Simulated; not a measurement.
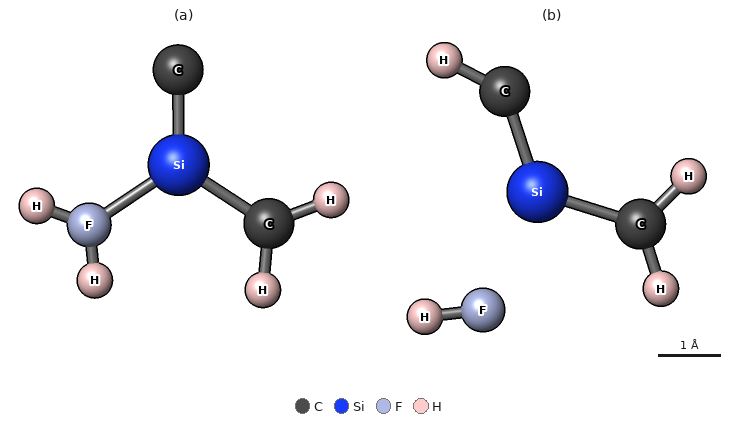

The structure of C₂H₄FSi (charge +1) before (left) and after (right) a relaxation, at one scale.

The picture is a ball-and-stick view, seen face on.

It is one of the separated reactants of a reaction.

The calculation used RKS PBE-D4/def2-SVP.

The input:
```yaml
crystal:
  periodic: [false, false, false]
  atoms:
    - {symbol: C, position_ang: [-1.289086, -1.028425, -1.546809]}
    - {symbol: Si, position_ang: [-0.403627, -0.322200, -0.484811]}
    - {symbol: C, position_ang: [0.589273, -1.187834, 0.678391]}
    - {symbol: F, position_ang: [-0.293025, 1.424174, -0.322920]}
    - {symbol: H, position_ang: [-0.730068, 2.040248, -0.830410]}
    - {symbol: H, position_ang: [0.249749, 1.758807, 0.326323]}
    - {symbol: H, position_ang: [0.679801, -2.267540, 0.768701]}
    - {symbol: H, position_ang: [1.175953, -0.602670, 1.383413]}
basis:
  gaussian: {orbitals: def2-SVP}
total_charge: 1
hamiltonian: {xc: pbe, dispersion: d4}
relax: {f_tol: 0.03, max_steps: 250}
```

Run as
```bash
dft run in.yaml --threads 2 --pin off --events-out ev --progress --plain --max-ram 4352MiB
```

Question: What changed between the two?

Answer: The atom that moves furthest after the best rigid fit is H5 (2.46 Å). Largest moves by element: H 2.46 Å, F 1.45 Å, C 0.76 Å, Si 0.47 Å. Some distances before and after: F4–H5 0.910 → 4.126 Å, C1–H5 3.200 → 1.109 Å, Si2–F4 1.757 → 2.121 Å, C1–Si2 1.553 → 1.726 Å. New bonds form, among them: C1–H5 (3.20 → 1.11 Å). Bonds break, among them: F4–H5 (0.91 → 4.13 Å). Bond angles that change, for instance: Si2–C3–H7 126.2° → 117.7°, Si2–C3–H8 117.9° → 124.8°, C1–Si2–C3 123.4° → 125.5°. The energy falls by 10.316 eV in 44 accepted moves (47 points after the start). The largest force component goes from 7.7 to 0.014 eV/Å. The line search rejected the trial steps at points 33, 36, 42 of the run. The run took 59 s on 2 threads of Arm Neoverse V1 (shared host).
